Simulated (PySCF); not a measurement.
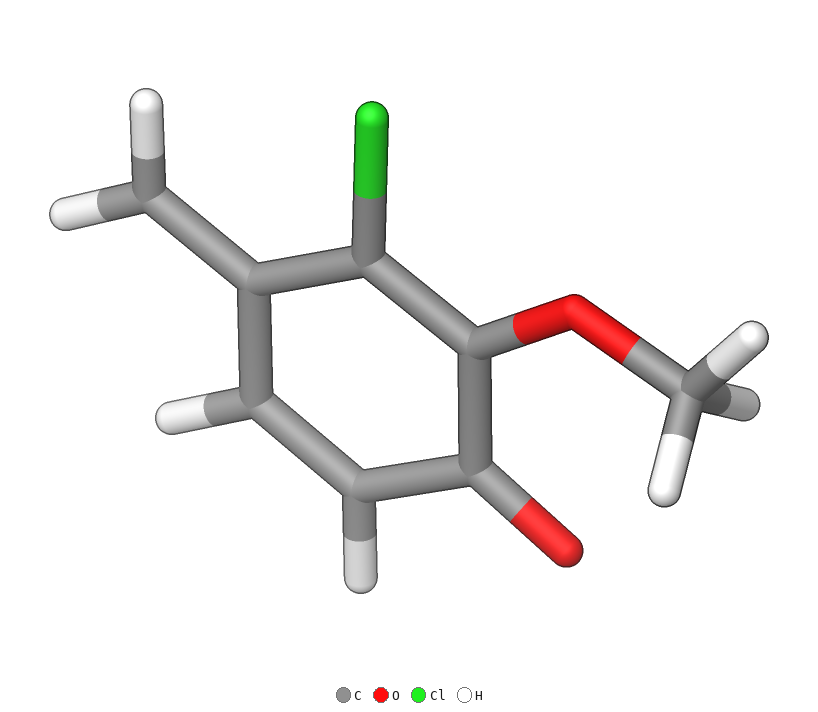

The computed structure is the end point of a GFN2-xTB optimisation. No frequency run is at hand to confirm it as a minimum. Method: PBE0/pcSseg-1, gas phase (PySCF 2.14.0).

Computed properties:

The species is C8H7ClO2 (`C=C1C=CC(=O)C(OC)=C1Cl`).
- dipole moment: 2.26 D
- HOMO energy (Kohn–Sham orbital): −6.62 eV
- LUMO energy (Kohn–Sham orbital): −2.90 eV
- HOMO–LUMO gap: 3.72 eV

Time and hardware: the PBE0/pcSseg-1 NMR shielding run behind this (18 atoms in its input) took 50 s on one thread (processor not recorded).
